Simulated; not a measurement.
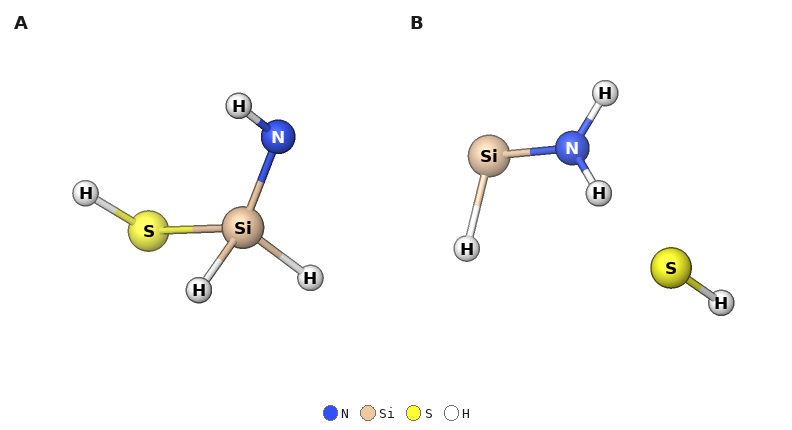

2 stationary structures of one formula. The species has charge −1 and is a spin singlet. Geometries: PBE0-D4/def2-TZVPD. Electronic energies: B3LYP-D4/def2-TZVPPD, without zero-point energy. No frequency run is at hand to confirm each as a minimum. Each is one conformer, not always the lowest.

**Rank them by energy, lowest first.**

A is lowest (C1); B lies 66.5 kJ/mol above it (C1).

Timing: two timed runs behind this (B3LYP-D4/def2-TZVPPD; inputs of 7 atoms) took 2.4 s of wall time each, on 2 threads of Arm Neoverse V2. The hosts were shared, so the times are rough. The program was a development build.
